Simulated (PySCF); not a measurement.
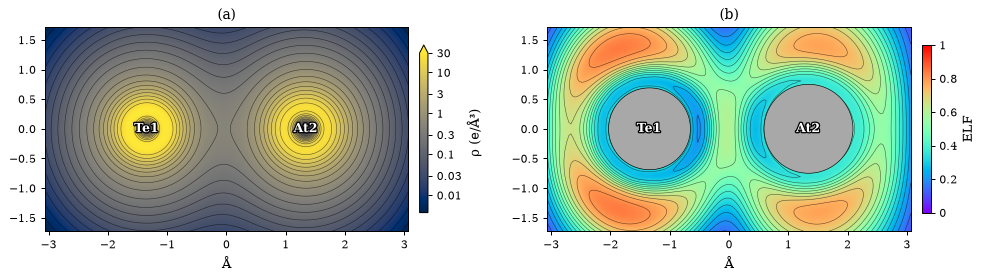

Figure. TeAt (charge +1, triplet). (a) electron density; (b) ELF on a plane that holds the molecular axis. Grey discs cover the atomic cores in the ELF map.

Core potentials replace the inner electrons of Te and At.

Level of theory: PBE0/def2-SVP, non-relativistic Hamiltonian with scalar-relativistic core potentials where named, at a bond length of 2.681 Å in PySCF 2.14.0.

> Describe what can be read from this map.

- The section cuts through Te and At sites.
- Te–At (2.68 Å): ρ at the midpoint is about 0.51 e/Å³; the ELF reaches about 0.60 near the midpoint.
- The ELF also peaks beside Te1, away from the bonds: non-bonding electrons, paired or unpaired.
